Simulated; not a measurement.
Run report: GeH4O2, frequency calculation

- system: GeH4O2
- method: HF/STO-3G, RHF

The geometry was optimised with HF/STO-3G. Figures and captions count atoms from 1; the log counts them from 0 in places.

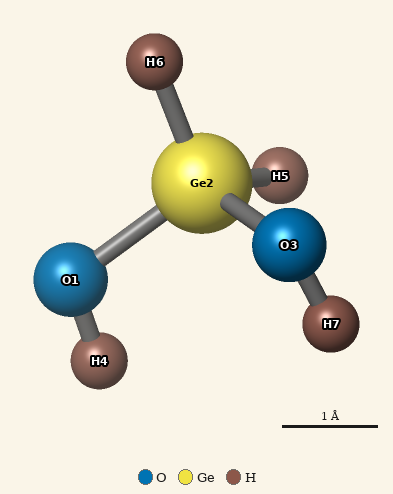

*The structure (ball-and-stick view, seen at a tilt; atoms are numbered from 1 in the order of the input). Sticks mark near contacts.*

Bond lengths as drawn: Ge–H 1.44 to 1.45 Å, Ge–O 1.74 Å and H–O 0.98 Å.

Input file
```yaml
crystal:
  periodic: [false, false, false]
  atoms:
    - {symbol: O, position_ang: [-1.482524, -0.330547, -0.151489]}
    - {symbol: Ge, position_ang: [0.018136, 0.407470, 0.320884]}
    - {symbol: O, position_ang: [1.260718, -0.806085, 0.375902]}
    - {symbol: H, position_ang: [-1.432820, -0.588840, -1.099536]}
    - {symbol: H, position_ang: [0.378364, 1.450682, -0.612330]}
    - {symbol: H, position_ang: [-0.155530, 0.892133, 1.661347]}
    - {symbol: H, position_ang: [1.474857, -1.093013, -0.540478]}
basis:
  gaussian: {orbitals: STO-3G}
hamiltonian: {xc: hf}
phonons: {temperatures: {t_min: 298.15, t_max: 298.15, t_step: 1}}
```

Run as:
```bash
dft run in.yaml --threads 1 --pin off --max-ram 3480MiB --events-out events.jsonl --progress --plain --runs-dir runs
```

What the program printed
```
Functional definition: HF
  name "HF"
  exchange = exact_x
  correlation = 0
407 factors; integrals over basis functions are off by at most 8.5e-6 eV
mean field evaluation 1: about -59910.9308 eV, gradient 2.7e1 eV
mean field evaluation 2: about -59910.9845 eV, gradient 2.7e1 eV
mean field evaluation 4: about -59913.5930 eV, gradient 1.2e0 eV
mean field evaluation 8: about -59913.6016 eV, gradient 1.5e-5 eV
mean field -59913.60157600 eV, -2201.7842470204 hartree, gradient 3.7e-5 eV, S^2 0.000000; 0 other end points of the search recorded, 0 dependent functions left out
the calculation of the forces begins
reference -59913.60157600 eV, -2201.7842470204 hartree; 26, 26 occupied and 6, 6 virtual orbitals, 407 factors
these checks for a lower state are left out or cut short: stability, starts, cluster_reference, orbital_swaps, neighbouring_geometries, increment
407 factors; integrals over basis functions are off by at most 8.5e-6 eV
mean field evaluation 16: about -59913.6015 eV, gradient 2.3e-6 eV
mean field -59913.60151324 eV, -2201.7842447139 hartree, gradient 2.3e-6 eV, S^2 0.000000; 0 other end points of the search recorded, 0 dependent functions left out
[... from here on the field's lines of each further geometry are left out, up to the last ...]
the calculation of the forces begins
reference -59913.60140370 eV, -2201.7842406883 hartree; 26, 26 occupied and 6, 6 virtual orbitals, 407 factors
these checks for a lower state are left out or cut short: stability, starts, cluster_reference, orbital_swaps, neighbouring_geometries, increment
407 factors; integrals over basis functions are off by at most 8.5e-6 eV
mean field -59913.60140938 eV, -2201.7842408969 hartree, gradient 2.5e-6 eV, S^2 0.000000; 0 other end points of the search recorded, 0 dependent functions left out
the calculation of the forces begins
reference -59913.60140938 eV, -2201.7842408969 hartree; 26, 26 occupied and 6, 6 virtual orbitals, 407 factors
Total energy: -59913.60157600 eV, -2201.7842470204 hartree
Atom 0 at    -1.482524    -0.330547    -0.151489 Å, force     0.000623     0.000033     0.000010 eV/Å
Atom 1 at     0.018136     0.407470     0.320884 Å, force    -0.000100    -0.000563    -0.000600 eV/Å
Atom 2 at     1.260718    -0.806085     0.375902 Å, force    -0.000750     0.000583     0.000943 eV/Å
Atom 3 at    -1.432820    -0.588840    -1.099536 Å, force     0.000062     0.000235     0.000434 eV/Å
Atom 4 at     0.378364     1.450682    -0.612330 Å, force     0.000009    -0.000095     0.000182 eV/Å
Atom 5 at    -0.155530     0.892133     1.661347 Å, force    -0.000035    -0.000047    -0.000108 eV/Å
Atom 6 at     1.474857    -1.093013    -0.540478 Å, force     0.000192    -0.000146    -0.000860 eV/Å
Dipole moment:     0.109482     0.170805    -0.415537 e Å
Vibrations: 144.61 246.08 297.27 637.22 703.37 704.11 863.30 1016.74 1094.35 1248.45 1265.88 2418.72 2468.97 4258.49 4261.06 cm⁻¹, zero-point energy 1.340803 eV
```

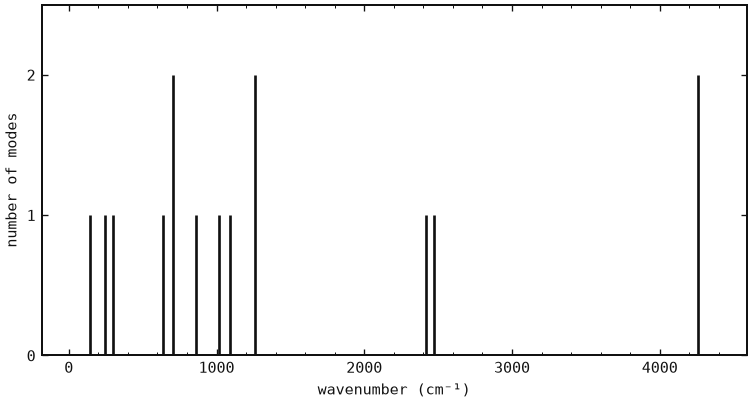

*Harmonic vibrational wavenumbers from the force constants; neighbouring modes closer than 19 cm⁻¹ are counted in one stick.*

15 modes from 145 to 4261 cm⁻¹, none imaginary.

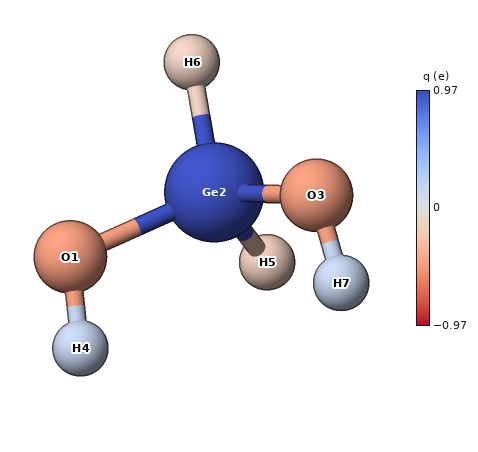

*Mulliken charges, as the colour of each atom (ball-and-stick view, seen at a tilt; atoms are numbered from 1 in the order of the input; Mulliken charges depend strongly on the basis).*

By element: O −0.46, Ge +0.93 and H −0.16 to +0.15 e.

Summary

- outcome: converged
- total energy: −2201.784247 hartree
- basis functions: 32
- largest force: 0.001 eV/Å
- zero-point energy: 0.049274 hartree
- dipole moment: 2.22 D
- wavenumbers, lowest and highest: 145 and 4261 cm⁻¹
- hardware: 1 thread of Intel Xeon (Sapphire Rapids), 32 GiB of memory available, shared host
- wall time: 14 s
- peak memory: 0.098 GiB
